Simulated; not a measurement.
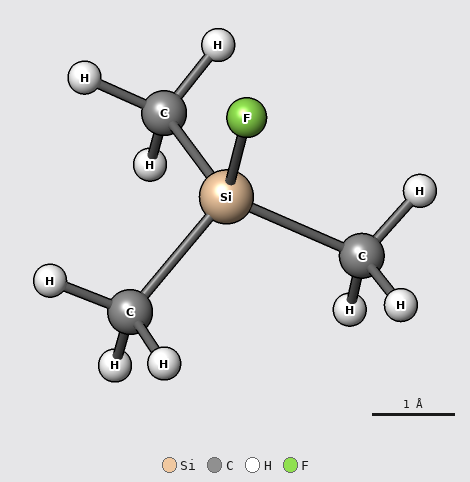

*The structure as given in the input (ball-and-stick view, seen at a tilt).*

## Molecular dynamics of C3H9FSi (part 1 of 3)

- system: C3H9FSi
- method: RKS PBE-D4/STO-3G

It belongs to a series of runs on one base structure; here: dynamics from the start.

Input file:
```yaml
crystal:
  periodic: [false, false, false]
  atoms:
    - { symbol: Si, position_ang: [0.00502, 0.041948, -0.009153] }
    - { symbol: C, position_ang: [0.039157, -0.047351, 1.877238] }
    - { symbol: H, position_ang: [-0.984882, -0.131217, 2.27777] }
    - { symbol: H, position_ang: [0.608584, -0.922365, 2.231975] }
    - { symbol: H, position_ang: [0.497108, 0.853194, 2.318956] }
    - { symbol: F, position_ang: [1.548993, 0.179347, -0.580521] }
    - { symbol: C, position_ang: [-1.001065, 1.546123, -0.550486] }
    - { symbol: H, position_ang: [-2.03657, 1.471398, -0.178623] }
    - { symbol: H, position_ang: [-0.573193, 2.483963, -0.159121] }
    - { symbol: H, position_ang: [-1.046612, 1.630223, -1.648937] }
    - { symbol: C, position_ang: [-0.783735, -1.528023, -0.702295] }
    - { symbol: H, position_ang: [-1.813411, -1.641902, -0.323658] }
    - { symbol: H, position_ang: [-0.834285, -1.505972, -1.803722] }
    - { symbol: H, position_ang: [-0.219707, -2.429465, -0.409923] }
basis:
  gaussian: { orbitals: STO-3G }
hamiltonian:
  xc: pbe
  dispersion: d4
md:
  timestep: 0.5
  n_steps: 100
  ensemble: nvt_nose_hoover
  temperature: 50.0
  initial_velocities: maxwell_boltzmann
  seed: 310738
  nose_hoover: { tau: 20.0, chain_length: 3 }
```

Launch command:
```bash
dft run input.yaml --threads 1 --pin off --max-ram 2048MiB --backend cpu --events-out ev --progress --plain --runs-dir out
```

Log:
```
Engine: dft, aarch64-unknown-linux-gnu
Functional definition: PBE
  parameter kappa = 0.804
  parameter beta = 0.06672455060314922
  exchange = pbe_x(kappa = kappa, mu = beta*pi^2/3)
  correlation = pbe_c(beta = beta)
543 factors; integrals over basis functions are off by at most 1.9e-5 eV
mean field evaluation 1: about -13671.7783 eV, gradient 2.3e1 eV
mean field evaluation 2: about -13670.8679 eV, gradient 2.8e1 eV
mean field evaluation 4: about -13673.4502 eV, gradient 1.5e0 eV
mean field evaluation 8: about -13673.3333 eV, gradient 4.0e-2 eV
mean field -13673.33326978 eV, -502.4857295464 hartree, gradient 1.9e-5 eV, S^2 0.000000; 0 other end points of the search recorded, 0 dependent functions left out
the calculation of the forces begins
reference -13673.33329635 eV, -502.4857305225 hartree; 25, 25 occupied and 13, 13 virtual orbitals, 543 factors
md step     0: t =     0.00 fs  T =    50.0 K  F+E_penalty+E_count = -13673.60625426 eV  E_kin = 0.077556 eV  conserved = -13673.52869826 eV  (22 SCF iters)
these checks for a lower state are left out or cut short: starts, cluster_reference, orbital_swaps, neighbouring_geometries, increment
543 factors; integrals over basis functions are off by at most 1.8e-5 eV
mean field evaluation 16: about -13673.3308 eV, gradient 2.7e-1 eV
mean field -13673.33114709 eV, -502.4856515387 hartree, gradient 1.8e-5 eV, S^2 0.000000; 0 other end points of the search recorded, 0 dependent functions left out
the calculation of the forces begins
reference -13673.33117366 eV, -502.4856525152 hartree; 25, 25 occupied and 13, 13 virtual orbitals, 543 factors
md step     1: t =     0.50 fs  T =    48.7 K  F+E_penalty+E_count = -13673.60412923 eV  E_kin = 0.075478 eV  conserved = -13673.52865186 eV  (19 SCF iters)
[... from here on the SCF iterations and repeated set-up lines of each step are left out, up to the last step ...]
md step     2: t =     1.00 fs  T =    45.1 K  F+E_penalty+E_count = -13673.59850295 eV  E_kin = 0.069976 eV  conserved = -13673.52853062 eV  (19 SCF iters)
md step     3: t =     1.50 fs  T =    40.6 K  F+E_penalty+E_count = -13673.59126669 eV  E_kin = 0.062900 eV  conserved = -13673.52838175 eV  (18 SCF iters)
md step     4: t =     2.00 fs  T =    36.4 K  F+E_penalty+E_count = -13673.58474041 eV  E_kin = 0.056515 eV  conserved = -13673.52826367 eV  (18 SCF iters)
md step     5: t =     2.50 fs  T =    33.9 K  F+E_penalty+E_count = -13673.58076508 eV  E_kin = 0.052622 eV  conserved = -13673.52822181 eV  (19 SCF iters)
md step     6: t =     3.00 fs  T =    33.4 K  F+E_penalty+E_count = -13673.57999916 eV  E_kin = 0.051869 eV  conserved = -13673.52826892 eV  (19 SCF iters)
md step     7: t =     3.50 fs  T =    34.5 K  F+E_penalty+E_count = -13673.58171656 eV  E_kin = 0.053556 eV  conserved = -13673.52838077 eV  (19 SCF iters)
md step     8: t =     4.00 fs  T =    36.1 K  F+E_penalty+E_count = -13673.58417919 eV  E_kin = 0.055999 eV  conserved = -13673.52850763 eV  (19 SCF iters)
md step     9: t =     4.50 fs  T =    36.9 K  F+E_penalty+E_count = -13673.58540700 eV  E_kin = 0.057269 eV  conserved = -13673.52859571 eV  (19 SCF iters)
md step    10: t =     5.00 fs  T =    36.1 K  F+E_penalty+E_count = -13673.58401440 eV  E_kin = 0.056014 eV  conserved = -13673.52860877 eV  (19 SCF iters)
md step    11: t =     5.50 fs  T =    33.5 K  F+E_penalty+E_count = -13673.57978127 eV  E_kin = 0.052012 eV  conserved = -13673.52854052 eV  (19 SCF iters)
md step    12: t =     6.00 fs  T =    29.8 K  F+E_penalty+E_count = -13673.57375516 eV  E_kin = 0.046279 eV  conserved = -13673.52841659 eV  (19 SCF iters)
md step    13: t =     6.50 fs  T =    26.2 K  F+E_penalty+E_count = -13673.56785580 eV  E_kin = 0.040685 eV  conserved = -13673.52828493 eV  (19 SCF iters)
md step    14: t =     7.00 fs  T =    24.0 K  F+E_penalty+E_count = -13673.56412961 eV  E_kin = 0.037225 eV  conserved = -13673.52819792 eV  (19 SCF iters)
md step    15: t =     7.50 fs  T =    24.0 K  F+E_penalty+E_count = -13673.56393183 eV  E_kin = 0.037230 eV  conserved = -13673.52819230 eV  (19 SCF iters)
md step    16: t =     8.00 fs  T =    26.3 K  F+E_penalty+E_count = -13673.56735325 eV  E_kin = 0.040805 eV  conserved = -13673.52827347 eV  (19 SCF iters)
md step    17: t =     8.50 fs  T =    30.1 K  F+E_penalty+E_count = -13673.57313190 eV  E_kin = 0.046736 eV  conserved = -13673.52841209 eV  (19 SCF iters)
md step    18: t =     9.00 fs  T =    34.1 K  F+E_penalty+E_count = -13673.57910270 eV  E_kin = 0.052923 eV  conserved = -13673.52855510 eV  (19 SCF iters)
md step    19: t =     9.50 fs  T =    36.9 K  F+E_penalty+E_count = -13673.58301909 eV  E_kin = 0.057170 eV  conserved = -13673.52864647 eV  (19 SCF iters)
md step    20: t =    10.00 fs  T =    37.4 K  F+E_penalty+E_count = -13673.58342635 eV  E_kin = 0.058041 eV  conserved = -13673.52864944 eV  (19 SCF iters)
md step    21: t =    10.50 fs  T =    35.7 K  F+E_penalty+E_count = -13673.58023970 eV  E_kin = 0.055424 eV  conserved = -13673.52856173 eV  (19 SCF iters)
md step    22: t =    11.00 fs  T =    32.6 K  F+E_penalty+E_count = -13673.57478821 eV  E_kin = 0.050590 eV  conserved = -13673.52841766 eV  (19 SCF iters)
md step    23: t =    11.50 fs  T =    29.5 K  F+E_penalty+E_count = -13673.56928851 eV  E_kin = 0.045688 eV  conserved = -13673.52827550 eV  (22 SCF iters)
md step    24: t =    12.00 fs  T =    27.6 K  F+E_penalty+E_count = -13673.56594551 eV  E_kin = 0.042874 eV  conserved = -13673.52819296 eV  (19 SCF iters)
md step    25: t =    12.50 fs  T =    28.0 K  F+E_penalty+E_count = -13673.56605261 eV  E_kin = 0.043435 eV  conserved = -13673.52820260 eV  (19 SCF iters)
md step    26: t =    13.00 fs  T =    30.5 K  F+E_penalty+E_count = -13673.56947756 eV  E_kin = 0.047282 eV  conserved = -13673.52829725 eV  (19 SCF iters)
md step    27: t =    13.50 fs  T =    34.2 K  F+E_penalty+E_count = -13673.57475542 eV  E_kin = 0.053024 eV  conserved = -13673.52843448 eV  (19 SCF iters)
md step    28: t =    14.00 fs  T =    37.8 K  F+E_penalty+E_count = -13673.57973012 eV  E_kin = 0.058574 eV  conserved = -13673.52855621 eV  (19 SCF iters)
md step    29: t =    14.50 fs  T =    40.0 K  F+E_penalty+E_count = -13673.58245307 eV  E_kin = 0.062019 eV  conserved = -13673.52861283 eV  (19 SCF iters)
md step    30: t =    15.00 fs  T =    40.2 K  F+E_penalty+E_count = -13673.58196711 eV  E_kin = 0.062389 eV  conserved = -13673.52858147 eV  (19 SCF iters)
md step    31: t =    15.50 fs  T =    38.7 K  F+E_penalty+E_count = -13673.57868327 eV  E_kin = 0.060045 eV  conserved = -13673.52847338 eV  (19 SCF iters)
md step    32: t =    16.00 fs  T =    36.5 K  F+E_penalty+E_count = -13673.57422425 eV  E_kin = 0.056544 eV  conserved = -13673.52832949 eV  (18 SCF iters)
md step    33: t =    16.50 fs  T =    34.8 K  F+E_penalty+E_count = -13673.57079531 eV  E_kin = 0.054032 eV  conserved = -13673.52820639 eV  (18 SCF iters)
md step    34: t =    17.00 fs  T =    35.1 K  F+E_penalty+E_count = -13673.57030442 eV  E_kin = 0.054394 eV  conserved = -13673.52815492 eV  (19 SCF iters)
md step    35: t =    17.50 fs  T =    37.7 K  F+E_penalty+E_count = -13673.57356094 eV  E_kin = 0.058463 eV  conserved = -13673.52819970 eV  (19 SCF iters)
md step    36: t =    18.00 fs  T =    42.3 K  F+E_penalty+E_count = -13673.57987557 eV  E_kin = 0.065611 eV  conserved = -13673.52832769 eV  (18 SCF iters)
md step    37: t =    18.50 fs  T =    47.7 K  F+E_penalty+E_count = -13673.58724702 eV  E_kin = 0.073913 eV  conserved = -13673.52849113 eV  (19 SCF iters)
md step    38: t =    19.00 fs  T =    52.1 K  F+E_penalty+E_count = -13673.59309084 eV  E_kin = 0.080836 eV  conserved = -13673.52862600 eV  (19 SCF iters)
md step    39: t =    19.50 fs  T =    54.3 K  F+E_penalty+E_count = -13673.59523524 eV  E_kin = 0.084216 eV  conserved = -13673.52867740 eV  (19 SCF iters)
md step    40: t =    20.00 fs  T =    53.6 K  F+E_penalty+E_count = -13673.59278908 eV  E_kin = 0.083114 eV  conserved = -13673.52862224 eV  (19 SCF iters)
md step    41: t =    20.50 fs  T =    50.4 K  F+E_penalty+E_count = -13673.58652097 eV  E_kin = 0.078215 eV  conserved = -13673.52848033 eV  (19 SCF iters)
md step    42: t =    21.00 fs  T =    46.1 K  F+E_penalty+E_count = -13673.57856931 eV  E_kin = 0.071564 eV  conserved = -13673.52830826 eV  (19 SCF iters)
md step    43: t =    21.50 fs  T =    42.4 K  F+E_penalty+E_count = -13673.57157412 eV  E_kin = 0.065731 eV  conserved = -13673.52817626 eV  (19 SCF iters)
md step    44: t =    22.00 fs  T =    40.5 K  F+E_penalty+E_count = -13673.56758653 eV  E_kin = 0.062746 eV  conserved = -13673.52813706 eV  (19 SCF iters)
md step    45: t =    22.50 fs  T =    40.8 K  F+E_penalty+E_count = -13673.56723596 eV  E_kin = 0.063278 eV  conserved = -13673.52820189 eV  (19 SCF iters)
md step    46: t =    23.00 fs  T =    42.8 K  F+E_penalty+E_count = -13673.56952820 eV  E_kin = 0.066408 eV  conserved = -13673.52833693 eV  (19 SCF iters)
md step    47: t =    23.50 fs  T =    45.2 K  F+E_penalty+E_count = -13673.57234345 eV  E_kin = 0.070098 eV  conserved = -13673.52848060 eV  (23 SCF iters)
md step    48: t =    24.00 fs  T =    46.5 K  F+E_penalty+E_count = -13673.57338006 eV  E_kin = 0.072093 eV  conserved = -13673.52857143 eV  (19 SCF iters)
md step    49: t =    24.50 fs  T =    45.7 K  F+E_penalty+E_count = -13673.57112269 eV  E_kin = 0.070874 eV  conserved = -13673.52857170 eV  (19 SCF iters)
md step    50: t =    25.00 fs  T =    42.7 K  F+E_penalty+E_count = -13673.56545815 eV  E_kin = 0.066284 eV  conserved = -13673.52847943 eV  (19 SCF iters)
md step    51: t =    25.50 fs  T =    38.4 K  F+E_penalty+E_count = -13673.55773641 eV  E_kin = 0.059605 eV  conserved = -13673.52832691 eV  (19 SCF iters)
md step    52: t =    26.00 fs  T =    34.2 K  F+E_penalty+E_count = -13673.55027950 eV  E_kin = 0.053097 eV  conserved = -13673.52817016 eV  (19 SCF iters)
md step    53: t =    26.50 fs  T =    31.7 K  F+E_penalty+E_count = -13673.54551215 eV  E_kin = 0.049149 eV  conserved = -13673.52806865 eV  (19 SCF iters)
md step    54: t =    27.00 fs  T =    31.8 K  F+E_penalty+E_count = -13673.54502236 eV  E_kin = 0.049356 eV  conserved = -13673.52806390 eV  (19 SCF iters)
md step    55: t =    27.50 fs  T =    34.7 K  F+E_penalty+E_count = -13673.54890033 eV  E_kin = 0.053860 eV  conserved = -13673.52816160 eV  (19 SCF iters)
md step    56: t =    28.00 fs  T =    39.5 K  F+E_penalty+E_count = -13673.55563194 eV  E_kin = 0.061227 eV  conserved = -13673.52832727 eV  (18 SCF iters)
md step    57: t =    28.50 fs  T =    44.4 K  F+E_penalty+E_count = -13673.56262163 eV  E_kin = 0.068936 eV  conserved = -13673.52849817 eV  (19 SCF iters)
md step    58: t =    29.00 fs  T =    47.9 K  F+E_penalty+E_count = -13673.56716711 eV  E_kin = 0.074326 eV  conserved = -13673.52860613 eV  (19 SCF iters)
md step    59: t =    29.50 fs  T =    48.8 K  F+E_penalty+E_count = -13673.56752025 eV  E_kin = 0.075640 eV  conserved = -13673.52860656 eV  (19 SCF iters)
md step    60: t =    30.00 fs  T =    46.9 K  F+E_penalty+E_count = -13673.56360140 eV  E_kin = 0.072746 eV  conserved = -13673.52849674 eV  (19 SCF iters)
md step    61: t =    30.50 fs  T =    43.3 K  F+E_penalty+E_count = -13673.55705645 eV  E_kin = 0.067209 eV  conserved = -13673.52832081 eV  (19 SCF iters)
md step    62: t =    31.00 fs  T =    39.7 K  F+E_penalty+E_count = -13673.55058530 eV  E_kin = 0.061649 eV  conserved = -13673.52815198 eV  (19 SCF iters)
md step    63: t =    31.50 fs  T =    37.8 K  F+E_penalty+E_count = -13673.54679996 eV  E_kin = 0.058629 eV  conserved = -13673.52806254 eV  (19 SCF iters)
md step    64: t =    32.00 fs  T =    38.4 K  F+E_penalty+E_count = -13673.54710223 eV  E_kin = 0.059555 eV  conserved = -13673.52808876 eV  (19 SCF iters)
md step    65: t =    32.50 fs  T =    41.3 K  F+E_penalty+E_count = -13673.55110440 eV  E_kin = 0.064095 eV  conserved = -13673.52821477 eV  (19 SCF iters)
md step    66: t =    33.00 fs  T =    45.4 K  F+E_penalty+E_count = -13673.55684983 eV  E_kin = 0.070372 eV  conserved = -13673.52838241 eV  (19 SCF iters)
md step    67: t =    33.50 fs  T =    48.9 K  F+E_penalty+E_count = -13673.56169687 eV  E_kin = 0.075813 eV  conserved = -13673.52851985 eV  (19 SCF iters)
md step    68: t =    34.00 fs  T =    50.4 K  F+E_penalty+E_count = -13673.56343689 eV  E_kin = 0.078235 eV  conserved = -13673.52857204 eV  (19 SCF iters)
md step    69: t =    34.50 fs  T =    49.5 K  F+E_penalty+E_count = -13673.56117393 eV  E_kin = 0.076725 eV  conserved = -13673.52851939 eV  (19 SCF iters)
md step    70: t =    35.00 fs  T =    46.4 K  F+E_penalty+E_count = -13673.55565731 eV  E_kin = 0.071985 eV  conserved = -13673.52838162 eV  (18 SCF iters)
md step    71: t =    35.50 fs  T =    42.6 K  F+E_penalty+E_count = -13673.54898983 eV  E_kin = 0.066058 eV  conserved = -13673.52820945 eV  (19 SCF iters)
md step    72: t =    36.00 fs  T =    39.7 K  F+E_penalty+E_count = -13673.54383663 eV  E_kin = 0.061556 eV  conserved = -13673.52806742 eV  (22 SCF iters)
md step    73: t =    36.50 fs  T =    39.1 K  F+E_penalty+E_count = -13673.54240944 eV  E_kin = 0.060662 eV  conserved = -13673.52801154 eV  (19 SCF iters)
md step    74: t =    37.00 fs  T =    41.4 K  F+E_penalty+E_count = -13673.54558408 eV  E_kin = 0.064260 eV  conserved = -13673.52806704 eV  (19 SCF iters)
md step    75: t =    37.50 fs  T =    46.1 K  F+E_penalty+E_count = -13673.55249461 eV  E_kin = 0.071528 eV  conserved = -13673.52821740 eV  (19 SCF iters)
md step    76: t =    38.00 fs  T =    51.7 K  F+E_penalty+E_count = -13673.56078910 eV  E_kin = 0.080177 eV  conserved = -13673.52840706 eV  (19 SCF iters)
md step    77: t =    38.50 fs  T =    56.3 K  F+E_penalty+E_count = -13673.56749119 eV  E_kin = 0.087292 eV  conserved = -13673.52856296 eV  (19 SCF iters)
md step    78: t =    39.00 fs  T =    58.3 K  F+E_penalty+E_count = -13673.57015076 eV  E_kin = 0.090454 eV  conserved = -13673.52862064 eV  (18 SCF iters)
md step    79: t =    39.50 fs  T =    57.2 K  F+E_penalty+E_count = -13673.56784244 eV  E_kin = 0.088733 eV  conserved = -13673.52855413 eV  (19 SCF iters)
md step    80: t =    40.00 fs  T =    53.6 K  F+E_penalty+E_count = -13673.56157742 eV  E_kin = 0.083096 eV  conserved = -13673.52838828 eV  (19 SCF iters)
md step    81: t =    40.50 fs  T =    49.0 K  F+E_penalty+E_count = -13673.55391409 eV  E_kin = 0.076029 eV  conserved = -13673.52819303 eV  (19 SCF iters)
md step    82: t =    41.00 fs  T =    45.4 K  F+E_penalty+E_count = -13673.54787423 eV  E_kin = 0.070483 eV  conserved = -13673.52805354 eV  (19 SCF iters)
md step    83: t =    41.50 fs  T =    44.2 K  F+E_penalty+E_count = -13673.54562406 eV  E_kin = 0.068585 eV  conserved = -13673.52803036 eV  (18 SCF iters)
md step    84: t =    42.00 fs  T =    45.6 K  F+E_penalty+E_count = -13673.54753637 eV  E_kin = 0.070723 eV  conserved = -13673.52812936 eV  (18 SCF iters)
md step    85: t =    42.50 fs  T =    48.6 K  F+E_penalty+E_count = -13673.55208711 eV  E_kin = 0.075437 eV  conserved = -13673.52830071 eV  (18 SCF iters)
md step    86: t =    43.00 fs  T =    51.7 K  F+E_penalty+E_count = -13673.55660722 eV  E_kin = 0.080135 eV  conserved = -13673.52846645 eV  (18 SCF iters)
md step    87: t =    43.50 fs  T =    53.0 K  F+E_penalty+E_count = -13673.55848453 eV  E_kin = 0.082265 eV  conserved = -13673.52855725 eV  (19 SCF iters)
md step    88: t =    44.00 fs  T =    51.8 K  F+E_penalty+E_count = -13673.55625377 eV  E_kin = 0.080378 eV  conserved = -13673.52853884 eV  (19 SCF iters)
md step    89: t =    44.50 fs  T =    48.2 K  F+E_penalty+E_count = -13673.55015205 eV  E_kin = 0.074692 eV  conserved = -13673.52842020 eV  (18 SCF iters)
md step    90: t =    45.00 fs  T =    43.2 K  F+E_penalty+E_count = -13673.54199470 eV  E_kin = 0.066974 eV  conserved = -13673.52824656 eV  (19 SCF iters)
md step    91: t =    45.50 fs  T =    38.6 K  F+E_penalty+E_count = -13673.53447476 eV  E_kin = 0.059859 eV  conserved = -13673.52808197 eV  (19 SCF iters)
md step    92: t =    46.00 fs  T =    36.0 K  F+E_penalty+E_count = -13673.53015437 eV  E_kin = 0.055860 eV  conserved = -13673.52798835 eV  (19 SCF iters)
md step    93: t =    46.50 fs  T =    36.4 K  F+E_penalty+E_count = -13673.53049253 eV  E_kin = 0.056418 eV  conserved = -13673.52800312 eV  (19 SCF iters)
md step    94: t =    47.00 fs  T =    39.5 K  F+E_penalty+E_count = -13673.53525566 eV  E_kin = 0.061317 eV  conserved = -13673.52812460 eV  (19 SCF iters)
md step    95: t =    47.50 fs  T =    44.3 K  F+E_penalty+E_count = -13673.54254221 eV  E_kin = 0.068712 eV  conserved = -13673.52831026 eV  (19 SCF iters)
md step    96: t =    48.00 fs  T =    48.8 K  F+E_penalty+E_count = -13673.54944609 eV  E_kin = 0.075763 eV  conserved = -13673.52849076 eV  (22 SCF iters)
md step    97: t =    48.50 fs  T =    51.4 K  F+E_penalty+E_count = -13673.55314124 eV  E_kin = 0.079701 eV  conserved = -13673.52859444 eV  (19 SCF iters)
md step    98: t =    49.00 fs  T =    50.9 K  F+E_penalty+E_count = -13673.55199666 eV  E_kin = 0.078917 eV  conserved = -13673.52857723 eV  (19 SCF iters)
md step    99: t =    49.50 fs  T =    47.5 K  F+E_penalty+E_count = -13673.54627254 eV  E_kin = 0.073651 eV  conserved = -13673.52844124 eV  (18 SCF iters)
these checks for a lower state are left out or cut short: starts, cluster_reference, orbital_swaps, neighbouring_geometries, increment
544 factors; integrals over basis functions are off by at most 2.2e-5 eV
mean field evaluation 672: about -13673.2658 eV, gradient 1.4e-4 eV
mean field -13673.26580302 eV, -502.4832501884 hartree, gradient 7.7e-6 eV, S^2 0.000000; 0 other end points of the search recorded, 0 dependent functions left out
the calculation of the forces begins
reference -13673.26582955 eV, -502.4832511634 hartree; 25, 25 occupied and 13, 13 virtual orbitals, 544 factors
544 factors; integrals over basis functions are off by at most 2.2e-5 eV
mean field -13673.26580302 eV, -502.4832501884 hartree, gradient 7.7e-6 eV, S^2 0.000000; 1 other end points of the search recorded, 0 dependent functions left out
the calculation of the forces begins
reference -13673.26582955 eV, -502.4832511634 hartree; 25, 25 occupied and 13, 13 virtual orbitals, 544 factors
md step   100: t =    50.00 fs  T =    42.5 K  F+E_penalty+E_count = -13673.53807647 eV  E_kin = 0.065948 eV  conserved = -13673.52824059 eV  (22 SCF iters)
```

The PBE-D4/STO-3G dynamics run behind this (14 atoms in its input) took 4.2 min of wall time on one thread of Arm Neoverse V1, with a peak memory of 0.096 GiB. The host was shared, so the time is rough. The program was a development build.
